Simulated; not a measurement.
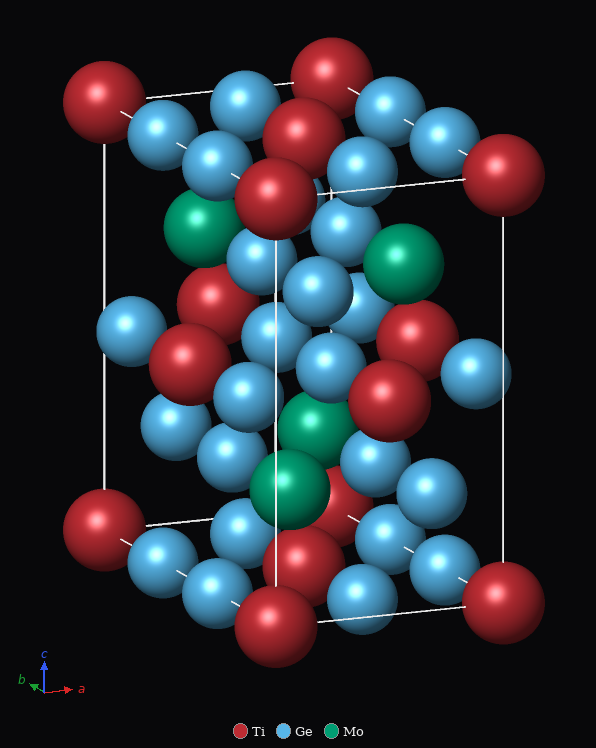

The figure gives a spheres-only picture of the atoms, viewed slightly off an axis. The wireframe shows the conventional unit cell. Cell: a = 4.95 Å, b = 8.70 Å, c = 8.81 Å, α = 90.00°, β = 90.00°, γ = 90.00°.

Starting structure: a structure type filled with these elements by a generator (whether the compound takes this form wasn't checked). Earlier steps of the study, as a rule a relaxation of our own, may have changed the cell and positions, so they can lie some per cent off the listed ones. It was run through an electronic-structure code as a DFT input.

### What can be read from this drawing?

The formula is TiGe$_{4}$Mo. Space group: F222 (No. 22). Lattice: face-centred orthorhombic. Content of the cell: 4 Ti, 16 Ge, 4 Mo (Z = 4).

The numbers come from DFT PBE, scalar-relativistic, plane waves, PAW, using wavefunction cutoff 420 eV, k-points about 0.16 Å⁻¹ apart, Gaussian smearing of 0.1 eV, no spin polarisation.

### What does the calculation say: metal or gapped?

A metal: bands cross the Fermi level.

### What charge does Bader's analysis assign to each element?

Ti +1.19 e; Ge -0.37 e; Mo +0.31 e.

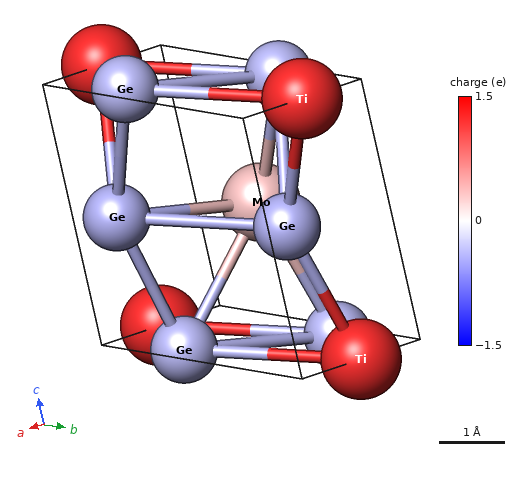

The atoms coloured by those charges. The run's cell of 6 atoms is drawn in a reduced setting, so axes and origin can differ from the first picture.

### Is the structure in equilibrium?

Yes. All forces vanish to within 0.01 eV/Å. The pressure is 0.0 GPa, close to zero.

Time and hardware: the PBE single point behind this (6 atoms in its input) took 98 s of wall time on 4 threads of Intel Xeon Platinum 8259CL (Skylake/Cascade Lake), with a peak memory of 1.3 GiB. Launch command: `dft run input.yaml --threads 4 --pin off --max-ram 8192MiB --backend cpu --events-out ev --progress --plain --runs-dir out`. The host was shared with other jobs. The program was a development build.
